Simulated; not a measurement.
## Geometry relaxation of SnNH₄Cl₃O

System: SnNH₄Cl₃O.
Method: RHF/def2-SVP.

The input holds or restrains some coordinates. It belongs to a series of runs on one base structure; here: pulled along the bonds that form and break, towards end A. Figures and captions count atoms from 1; the log counts them from 0 in places.

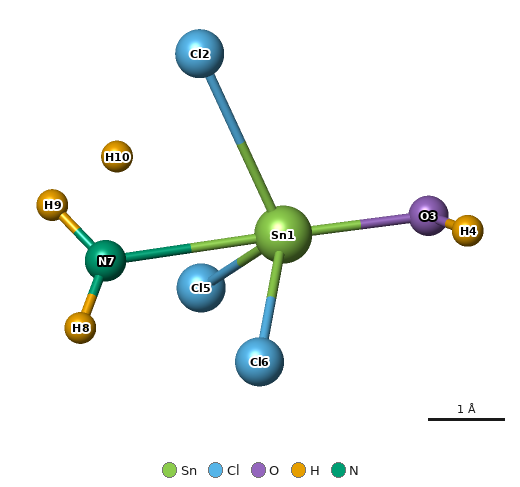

*The structure as given in the input (ball-and-stick view, seen on its broad side; atoms are numbered from 1 in the order of the input). Sticks mark near contacts.*

Bond lengths as drawn: Cl–Sn 2.41 to 2.76 Å, H–N 1.06 Å, H–O 1.01 Å, N–Sn 2.40 Å and O–Sn 1.96 Å.

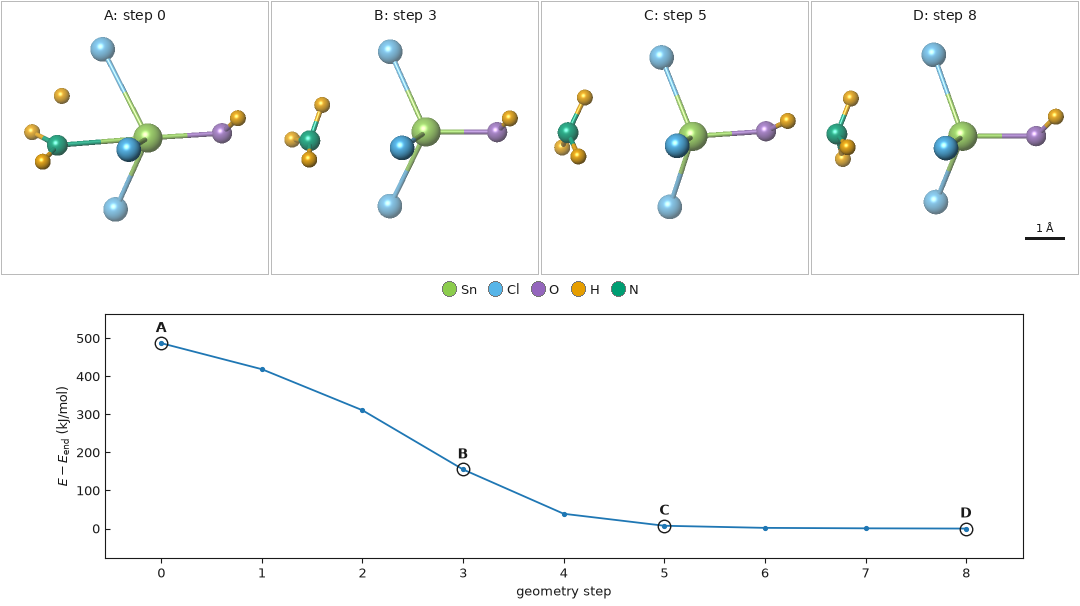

*Frames of the restrained relaxation (ball-and-stick view, seen at a tilt) above the curves, on which the letters mark them (the first geometry is step 0 here and step 1 in the log).*

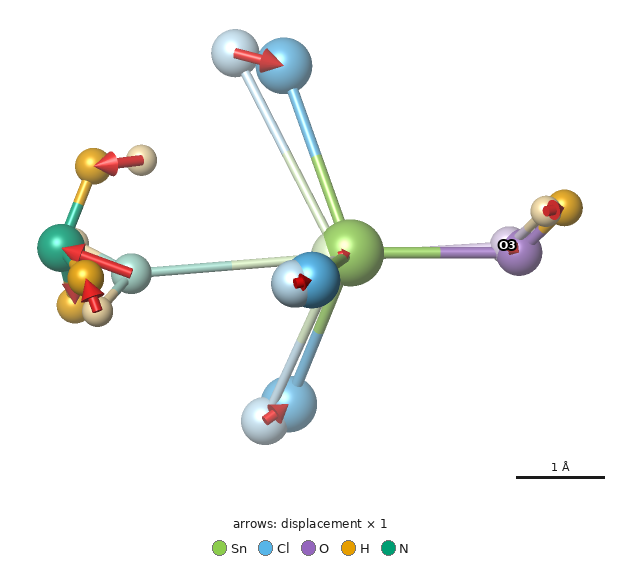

*Start (faint) and end (solid) with the displacements as red arrows, at true length (ball-and-stick view, seen at a tilt). The two geometries are laid on each other by the best rigid fit.*

The atom that moves furthest after the best rigid fit is N7 (0.86 Å). Largest moves by element: N 0.86 Å, H 0.71 Å, Cl 0.60 Å, O 0.14 Å, Sn 0.14 Å. Distances before and after: Sn1–N7 2.400 → 3.310 Å, N7–H10 1.421 → 1.022 Å, Sn1–Cl2 2.760 → 2.381 Å, Sn1–Cl5 2.408 → 2.306 Å. New bonds form: N7–H10 (1.42 → 1.02 Å). Bonds break: Sn1–N7 (2.40 → 3.31 Å). Among the angles that change: Sn1–O3–H4 109.5° → 118.7°, H8–N7–H9 120.0° → 113.1°, O3–Sn1–Cl5 109.5° → 104.2°. After 8 geometry steps the energy has fallen by 487.1 kJ/mol. Largest force component: 4.8 eV/Å at the start, 0.9 eV/Å at the end. (Atoms are counted from 1 in the order of the input.)

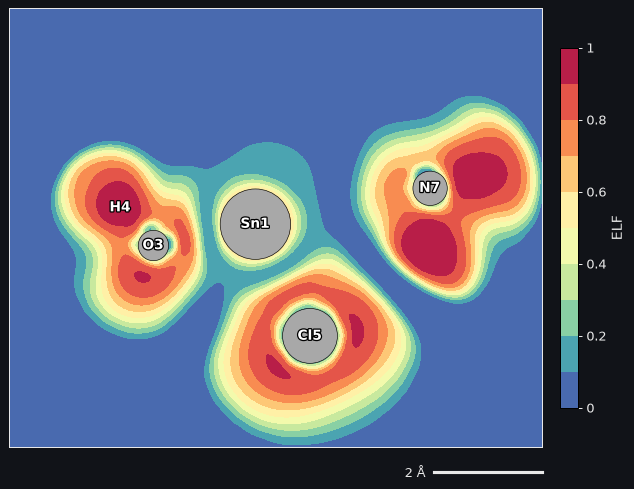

*Electron localisation function on the plane of atoms O3, Sn1 and Cl5. Grey discs, where drawn, cover atomic cores.*

The section cuts through Sn, O, H, Cl and N sites. Sn1···N7 (3.31 Å): the ELF is only about 0.05 between them. Sn–O (1.93 Å): the ELF peaks at about 0.85 in the valence shell of O, 0.6 Å from its nucleus, and drops to about 0.10 between the two atoms. Sn–Cl (2.31 Å): the ELF peaks at about 0.85 in the valence shell of Cl, 0.9 Å from its nucleus, and drops to about 0.15 between the two atoms. O–H (0.95 Å): the ELF climbs to about 1 towards the hydrogen, as it does in any bond to H; a covalent bond by its length.

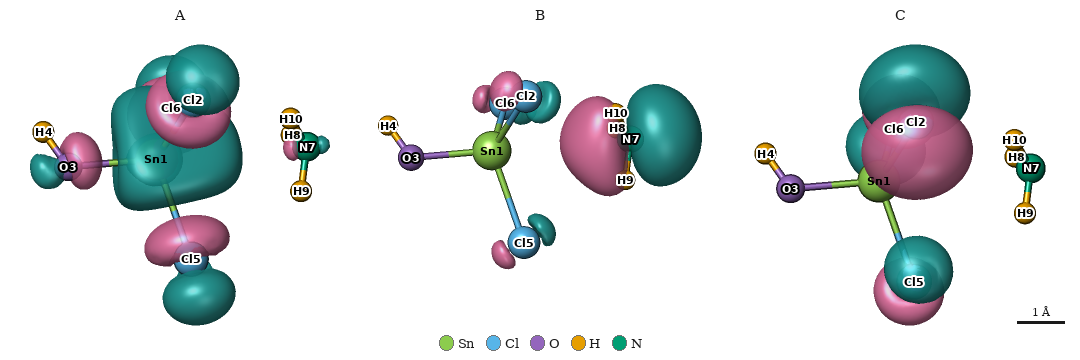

*Three frontier orbitals at ±0.1 Å⁻³ᐟ² (teal and pink are the two phases).*

C is the HOMO−1 (−13.05 eV). B is the HOMO (−11.30 eV). A is the LUMO (0.59 eV). Its weight (Hirshfeld) is mainly on Sn1 (40 %), Cl5 (20 %), Cl2 (15 %) and Cl6 (15 %). The HOMO–LUMO gap is 11.89 eV between the orbital energies.

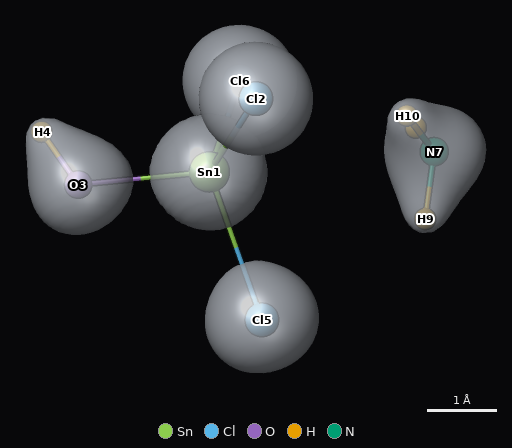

*Isosurface of the total electron density at 1 e/Å³ (grey), seen face on.*

At this value the surface falls into six separate pieces. It is pinched off along the Sn···N (3.31 Å), Sn–O (1.93 Å) and Sn–Cl (2.31 Å) contacts. On the grid the lowest density along these lines, outside the cores, is 0.06 e/Å³ (Sn···N, 3.31 Å), 0.79 e/Å³ (Sn–O, 1.93 Å), 0.57 e/Å³ (Sn–Cl, 2.31 Å) and 2.4 e/Å³ (O–H, 0.95 Å).

The input that produced these results follows, with the program's output.

### Input file
```yaml
crystal:
  periodic: [false, false, false]
  atoms:
    - { symbol: Sn, position_ang: [0.0, 0.0, 0.0] }
    - { symbol: Cl, position_ang: [0.0, 0.0, 2.76] }
    - { symbol: O, position_ang: [1.8483, 0.0, -0.6527] }
    - { symbol: H, position_ang: [2.1646, -0.9521, -0.7693] }
    - { symbol: Cl, position_ang: [-1.1351, 1.9666, -0.8025] }
    - { symbol: Cl, position_ang: [-1.1351, -1.9666, -0.8025] }
    - { symbol: "N", position_ang: [-2.2776, 0.0, 0.7568] }
    - { symbol: H, position_ang: [-2.9976, -0.6071, 0.2705] }
    - { symbol: H, position_ang: [-2.5634, 0.6071, 1.5773] }
    - { symbol: H, position_ang: [-1.5625, 0.0, 1.9842] }
basis:
  gaussian: { orbitals: def2-SVP }
hamiltonian:
  xc: hf
relax:
  f_tol: 0.15
  max_steps: 25
  restrain:
    - { distance: [0, 6], at: 3.3, k: 30.0 }
    - { distance: [9, 1], at: 2.57, k: 30.0 }
    - { distance: [0, 1], at: 2.41, k: 30.0 }
    - { distance: [9, 6], at: 1.06, k: 30.0 }
output:
  orbitals: {}
```

Run as:
```bash
dft run input.yaml --threads 2 --pin off --max-ram 3072MiB --backend cpu --events-out ev --progress --plain --runs-dir out
```

### The program's output
```
The last accepted step is kept in [file] (removed where the run ends without a failure and the disk answers)
Engine: dft, x86_64-unknown-linux-gnu
Functional definition: HF
  exchange = exact_x
  correlation = 0
1404 factors; integrals over basis functions are off by at most 2.7e-4 eV
mean field evaluation 1: about -46877.5782 eV, gradient 4.6e1 eV
mean field evaluation 2: about -46877.7685 eV, gradient 4.6e1 eV
mean field evaluation 4: about -46882.5691 eV, gradient 3.6e0 eV
mean field evaluation 8: about -46882.6269 eV, gradient 1.4e-1 eV
mean field evaluation 16: about -46876.1132 eV, gradient 1.2e1 eV
mean field -46882.62705842 eV, -1722.9047662109 hartree, gradient 3.6e-5 eV, S^2 0.000000; 0 other end points of the search recorded, 0 dependent functions left out
the calculation of the forces begins
reference -46882.62705842 eV, -1722.9047662109 hartree; 46, 46 occupied and 82, 82 virtual orbitals, 1404 factors
relax step   1: F+E_penalty+E_count = -46882.62705842 eV  Δ(F+E_penalty+E_count) = +0.000e0 eV  max|allowed force component| = 4.795e0 eV/Å  E_restraint = 26.15776965 eV  max|allowed force component, restraints' pulls added| = 2.850e1 eV/Å  Δτ_max = 0.0000 Å  (48 SCF iters, accepted)
  distance Sn 0 - N 6 = 2.4000 Å
  distance H 9 - Cl 1 = 1.7445 Å
  distance Sn 0 - Cl 1 = 2.7600 Å
  distance H 9 - N 6 = 1.4205 Å
these checks for a lower state are left out or cut short: starts, cluster_reference, orbital_swaps, neighbouring_geometries, increment
1404 factors; integrals over basis functions are off by at most 2.6e-4 eV
mean field -46883.33659525 eV, -1722.9308412085 hartree, gradient 1.7e-5 eV, S^2 0.000000; 0 other end points of the search recorded, 0 dependent functions left out
[... from here on the field's lines of each further geometry are left out, up to the last ...]
relax step   2: F+E_penalty+E_count = -46883.33659525 eV  Δ(F+E_penalty+E_count) = -7.095e-1 eV  max|allowed force component| = 5.798e0 eV/Å  E_restraint = 11.96405830 eV  max|allowed force component, restraints' pulls added| = 1.870e1 eV/Å  Δτ_max = 0.1950 Å  (39 SCF iters, accepted)
relax step   3: F+E_penalty+E_count = -46884.45439345 eV  Δ(F+E_penalty+E_count) = -1.118e0 eV  max|allowed force component| = 6.827e0 eV/Å  E_restraint = 4.24289108 eV  max|allowed force component, restraints' pulls added| = 9.028e0 eV/Å  Δτ_max = 0.1946 Å  (38 SCF iters, accepted)
relax step   4: F+E_penalty+E_count = -46886.06697082 eV  Δ(F+E_penalty+E_count) = -1.613e0 eV  max|allowed force component| = 4.931e0 eV/Å  E_restraint = 0.74391094 eV  max|allowed force component, restraints' pulls added| = 4.103e0 eV/Å  Δτ_max = 0.1951 Å  (37 SCF iters, accepted)
relax step   5: F+E_penalty+E_count = -46887.27304493 eV  Δ(F+E_penalty+E_count) = -1.206e0 eV  max|allowed force component| = 1.871e0 eV/Å  E_restraint = 0.06280155 eV  max|allowed force component, restraints' pulls added| = 1.850e0 eV/Å  Δτ_max = 0.1948 Å  (36 SCF iters, accepted)
relax step   6: F+E_penalty+E_count = -46887.59933960 eV  Δ(F+E_penalty+E_count) = -3.263e-1 eV  max|allowed force component| = 9.706e-1 eV/Å  E_restraint = 0.03420506 eV  max|allowed force component, restraints' pulls added| = 7.896e-1 eV/Å  Δτ_max = 0.1997 Å  (38 SCF iters, accepted)
relax step   7: F+E_penalty+E_count = -46887.65704129 eV  Δ(F+E_penalty+E_count) = -5.770e-2 eV  max|allowed force component| = 9.155e-1 eV/Å  E_restraint = 0.03647450 eV  max|allowed force component, restraints' pulls added| = 1.985e-1 eV/Å  Δτ_max = 0.2000 Å  (36 SCF iters, accepted)
relax step   8: F+E_penalty+E_count = -46887.66940399 eV  Δ(F+E_penalty+E_count) = -1.236e-2 eV  max|allowed force component| = 9.934e-1 eV/Å  E_restraint = 0.03638873 eV  max|allowed force component, restraints' pulls added| = 1.978e-1 eV/Å  Δτ_max = 0.1076 Å  (37 SCF iters, accepted)
the calculation of the forces begins
reference -46887.67574678 eV, -1723.0903020861 hartree; 46, 46 occupied and 82, 82 virtual orbitals, 1404 factors
relax step   9: F+E_penalty+E_count = -46887.67574678 eV  Δ(F+E_penalty+E_count) = -6.343e-3 eV  max|allowed force component| = 8.959e-1 eV/Å  E_restraint = 0.03523430 eV  max|allowed force component, restraints' pulls added| = 4.681e-2 eV/Å  Δτ_max = 0.1029 Å  (36 SCF iters, accepted)
  distance Sn 0 - N 6 = 3.3096 Å
  distance H 9 - Cl 1 = 2.5744 Å
  distance Sn 0 - Cl 1 = 2.3813 Å
  distance H 9 - N 6 = 1.0224 Å
1404 factors; integrals over basis functions are off by at most 4.4e-4 eV
mean field evaluation 96: about -46882.8590 eV, gradient 4.7e1 eV
mean field -46887.67574678 eV, -1723.0903020861 hartree, gradient 2.7e-5 eV, S^2 0.000000; 1 other end points of the search recorded, 0 dependent functions left out
the calculation of the forces begins
reference -46887.67574678 eV, -1723.0903020861 hartree; 46, 46 occupied and 82, 82 virtual orbitals, 1404 factors
Total energy: -46887.67574678 eV, -1723.0903020861 hartree
Atom 0 at     0.131583    -0.025561    -0.013985 Å, force     0.361728    -0.074228     0.745212 eV/Å
Atom 1 at     0.397283    -0.178701     2.347464 Å, force     0.027401     0.045368    -0.840389 eV/Å
Atom 2 at     1.911331    -0.001833    -0.767587 Å, force    -0.020881    -0.017938     0.003678 eV/Å
Atom 3 at     2.414553    -0.803945    -0.770584 Å, force    -0.005154     0.023603     0.005360 eV/Å
Atom 4 at    -0.795465     1.975710    -0.688636 Å, force    -0.000073     0.014992    -0.012944 eV/Å
Atom 5 at    -0.923366    -1.911360    -0.859485 Å, force     0.002080     0.003610    -0.003270 eV/Å
Atom 6 at    -2.877246    -0.003716     1.364291 Å, force     0.513046    -0.274808     0.895906 eV/Å
Atom 7 at    -2.965327    -0.695307     0.649004 Å, force    -0.000527    -0.025029    -0.024690 eV/Å
Atom 8 at    -2.791648     0.923972     1.004790 Å, force     0.005210     0.046812    -0.020639 eV/Å
Atom 9 at    -2.160097    -0.231360     2.056528 Å, force    -0.882830     0.257619    -0.748225 eV/Å
Dipole moment:     0.258675    -0.246339    -0.157784 e Å
```

### Trajectory as extended XYZ (Å, eV, eV/Å), 9 frames, from step=1 to step=9
```
10
Properties=species:S:1:pos:R:3:forces:R:3 step=1 energy=-46882.62706
Sn    0.0000    0.0000    0.0000   -3.4979   0.6825   0.1758
Cl    0.0000    0.0000    2.7600    0.0487   0.1855  -1.8163
O     1.8483    0.0000   -0.6527    0.1472  -3.0496   0.3007
H     2.1646   -0.9521   -0.7693   -0.6883   2.8272   0.2664
Cl   -1.1351    1.9666   -0.8025    1.8898   0.1329  -0.4486
Cl   -1.1351   -1.9666   -0.8025    1.5967  -0.1780  -0.4343
N    -2.2776    0.0000    0.7568    1.7487   0.7244   4.7947
H    -2.9976   -0.6071    0.2705    1.3532   0.8702   2.3390
H    -2.5634    0.6071    1.5773   -1.7287   0.3448  -2.7127
H    -1.5625    0.0000    1.9842   -0.8694  -2.5399  -2.4647
10
Properties=species:S:1:pos:R:3:forces:R:3 step=2 energy=-46883.33660
Sn    0.1268    0.0064    0.0313   -5.7982   0.7677   1.4764
Cl    0.1378    0.0019    2.7170    0.6253   0.1078  -2.2913
O     1.8667   -0.0143   -0.6544    1.9998  -1.9749  -0.5236
H     2.1634   -0.9400   -0.7688   -0.0304   1.6035   0.0047
Cl   -1.1112    1.9639   -0.8052    1.9511  -0.7044   0.0710
Cl   -1.1140   -1.9635   -0.8047    1.6949   0.6729   0.1306
N    -2.3960   -0.0035    0.8585    4.8973   0.6640   3.7925
H    -3.0063   -0.6076    0.2944    0.2812   0.1142   2.2834
H    -2.6059    0.6332    1.5812   -4.0197   2.6678  -1.1277
H    -1.7198   -0.0286    1.8726   -1.6013  -3.9186  -3.8161
10
Properties=species:S:1:pos:R:3:forces:R:3 step=3 energy=-46884.45439
Sn    0.2263    0.0200    0.0759   -6.8272   0.7537   1.7992
Cl    0.2755    0.0091    2.6472    0.4282   0.0446  -2.3421
O     1.9047   -0.0287   -0.6669    2.6426  -0.6519  -0.9146
H     2.1725   -0.9339   -0.7726    0.5708   0.1578  -0.2805
Cl   -1.0823    1.9455   -0.7984    1.9519  -1.0252   0.3638
Cl   -1.0885   -1.9441   -0.7964    1.7396   1.0585   0.4612
N    -2.4960   -0.0007    0.9505    3.9047  -0.2113   1.3232
H    -3.0124   -0.6118    0.3255   -0.0399   0.2870   1.8151
H    -2.6851    0.6943    1.5791   -4.5046   3.8470  -0.4673
H    -1.8731   -0.1019    1.7778    0.1339  -4.2602  -1.7579
10
Properties=species:S:1:pos:R:3:forces:R:3 step=4 energy=-46886.06697
Sn    0.2864    0.0496    0.0918   -4.9315   0.2767   0.8283
Cl    0.4048    0.0302    2.5294    0.1836   0.0329  -1.5933
O     1.9776   -0.0426   -0.6904    1.4685   0.0645  -0.4811
H     2.2111   -0.9467   -0.7920    0.6841  -0.4761  -0.3515
Cl   -1.0020    1.9087   -0.7803    1.4875  -0.7863   0.4013
Cl   -1.0150   -1.8945   -0.7720    1.4968   1.0505   0.5469
N    -2.6530   -0.0221    1.0498    3.0988   1.6268   3.2226
H    -3.0566   -0.6011    0.3594   -0.6690   0.0131   0.2870
H    -2.8384    0.8140    1.5635   -2.5103   0.7721  -1.8035
H    -1.9733   -0.2476    1.7626   -0.3085  -2.5743  -1.0568
10
Properties=species:S:1:pos:R:3:forces:R:3 step=5 energy=-46887.27305
Sn    0.2624    0.0642    0.0421   -1.7027  -0.1627   0.8536
Cl    0.4486    0.0550    2.4251    0.0763   0.0244  -1.0028
O     2.0166   -0.0590   -0.6956    0.4493  -0.0011  -0.1530
H     2.2618   -0.9627   -0.8194    0.3913  -0.1377  -0.1881
Cl   -0.9061    1.8934   -0.7679    0.4964   0.1107  -0.0199
Cl   -0.9095   -1.8413   -0.7404    0.6064   0.2456   0.1595
N    -2.7724   -0.0452    1.2019    1.6652  -0.0030   1.8709
H    -3.0823   -0.5492    0.3834    0.0721   0.8462   0.6772
H    -2.9580    0.9069    1.4951   -0.5736  -0.7451  -1.1544
H    -2.0195   -0.4142    1.7975   -1.4808  -0.1774  -1.0429
10
Properties=species:S:1:pos:R:3:forces:R:3 step=6 energy=-46887.59934
Sn    0.1509    0.0207    0.0043    0.2570  -0.1365   0.7460
Cl    0.3601    0.0261    2.3788    0.0098   0.0301  -0.8903
O     1.9643   -0.0566   -0.6442    0.6062  -0.6368  -0.3504
H     2.3945   -0.8778   -0.9059   -0.6043   0.7896   0.3262
Cl   -0.7495    1.9594   -0.8728    0.0086  -0.0711   0.1041
Cl   -0.8707   -1.9100   -0.7963   -0.0006   0.0372   0.0388
N    -2.8561   -0.0704    1.3520    0.5748  -0.0127   0.7675
H    -3.0162   -0.5075    0.4639    0.0855   0.2259   0.2516
H    -2.9072    0.9366    1.3982    0.0336  -0.5649  -0.2752
H    -2.1284   -0.4725    1.9439   -0.9706   0.3392  -0.7183
10
Properties=species:S:1:pos:R:3:forces:R:3 step=7 energy=-46887.65704
Sn    0.1490    0.0128    0.0043    0.4402  -0.0538   0.7321
Cl    0.3705   -0.0362    2.3741    0.0330   0.0272  -0.8542
O     1.9558   -0.0341   -0.6896   -0.1597   0.1985   0.0326
H     2.3565   -0.8690   -0.8725    0.0383  -0.1449  -0.0106
Cl   -0.7627    1.9791   -0.7861   -0.0172  -0.0163   0.0489
Cl   -0.8929   -1.8928   -0.8147    0.0065  -0.0289  -0.0084
N    -2.8709   -0.0562    1.3611    0.5000  -0.3533   0.8321
H    -2.9598   -0.6008    0.5285    0.0148   0.0156   0.0277
H    -2.8504    0.9312    1.2065    0.0596  -0.0188  -0.0446
H    -2.1535   -0.3861    2.0103   -0.9155   0.3746  -0.7556
10
Properties=species:S:1:pos:R:3:forces:R:3 step=8 energy=-46887.66940
Sn    0.1436   -0.0039   -0.0060    0.3209  -0.0604   0.7578
Cl    0.3837   -0.0959    2.3608    0.0463   0.0214  -0.8432
O     1.9320   -0.0205   -0.7383   -0.1178   0.1978   0.0113
H     2.3826   -0.8459   -0.8144    0.0925  -0.1644  -0.0086
Cl   -0.7854    1.9805   -0.7254    0.0023   0.0074   0.0010
Cl   -0.9085   -1.8983   -0.8384    0.0122  -0.0136  -0.0017
N    -2.8713   -0.0326    1.3591    0.4871  -0.3488   0.9934
H    -2.9595   -0.6524    0.5837    0.0028  -0.0628  -0.0861
H    -2.8164    0.9293    1.1045    0.0305   0.1296  -0.0771
H    -2.1591   -0.3125    2.0361   -0.8767   0.2939  -0.7469
10
Properties=species:S:1:pos:R:3:forces:R:3 step=9 energy=-46887.67575
Sn    0.1316   -0.0256   -0.0140    0.3617  -0.0742   0.7452
Cl    0.3973   -0.1787    2.3475    0.0274   0.0454  -0.8404
O     1.9113   -0.0018   -0.7676   -0.0209  -0.0179   0.0037
H     2.4146   -0.8039   -0.7706   -0.0052   0.0236   0.0054
Cl   -0.7955    1.9757   -0.6886   -0.0001   0.0150  -0.0129
Cl   -0.9234   -1.9114   -0.8595    0.0021   0.0036  -0.0033
N    -2.8772   -0.0037    1.3643    0.5130  -0.2748   0.8959
H    -2.9653   -0.6953    0.6490   -0.0005  -0.0250  -0.0247
H    -2.7916    0.9240    1.0048    0.0052   0.0468  -0.0206
H    -2.1601   -0.2314    2.0565   -0.8828   0.2576  -0.7482
```

### Key numbers

- outcome: converged under the restraints of the input
- total energy: −46887.6757 eV
- mean-field energy: −46887.6757 eV
- largest force (length of the vector) at the end, held atoms and coordinates included: 1.186 eV/Å
- hardware: 2 threads of AMD EPYC (Zen 5), 32 GiB of memory available, shared host
- wall time: 15 s (CPU time 29 s)
- peak memory: 0.38 GiB
